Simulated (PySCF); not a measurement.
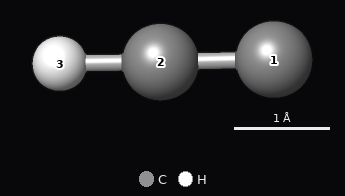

**Figure 1.** The structure (ball-and-stick view, seen at a tilt; atoms are numbered from 1 in the order of the input).

**Single-point calculation of C$_{2}$H**

C$_{2}$H, multiplicity 2, computed with B2PLYP/def2-TZVPPD, UKS (PySCF 2.14.0).

The geometry was optimised with PBE0-D4/def2-TZVP.

### Input file (input.py)
```python
from pyscf import gto, dft, mp

mol = gto.Mole()
mol.atom = '''
C      0.287930    -1.057009     0.410146
C     -0.285201     0.990475    -0.379750
H     -0.804870     2.810542    -1.068986
'''
mol.spin = 1
mol.max_memory = 1860
mol.verbose = 3
mol.unit = 'bohr'
mol.basis = 'def2-tzvppd'
mol.build()

mf = dft.UKS(mol, xc='0.53*HF + 0.47*B88, 0.73*LYP')
mf.grids.level = 5
mf.conv_tol = 1e-10
mf.kernel()
if not mf.converged:
    mf = mf.newton().run(mf.mo_coeff, mf.mo_occ)

pt = mp.MP2(mf, frozen=2).run()
e_tot = mf.e_tot + 0.27 * pt.e_corr
print('PT2 part  %.8f' % (0.27 * pt.e_corr))
print('E(%s) = %.9f' % ('B2PLYP', e_tot))
```

Run on 1 thread of Arm Neoverse V1, 112 GiB of memory available, shared host.

Command:
```bash
OMP_NUM_THREADS=1 python input.py
```

### Log
```
WARN: HOMO -0.315200795217731 >= LUMO -0.315200795217733

converged SCF energy = -76.4806293395731  <S^2> = 0.81179243  2S+1 = 2.0608663
E(UMP2) = -76.8147286678147  E_corr = -0.334099328241626
E(SCS-UMP2) = -76.8093244557225  E_corr = -0.328695116149387
PT2 part  -0.09020682
E(B2PLYP) = -76.570836158
```

### Results in brief

- outcome: converged
- total energy: −76.570836 hartree
- SCF energy: −76.480629 hartree
- basis functions: 91
- ⟨S²⟩: 0.812
- dipole moment: 0.76 D
- wall time: 17 s
- peak memory: 0.44 GiB
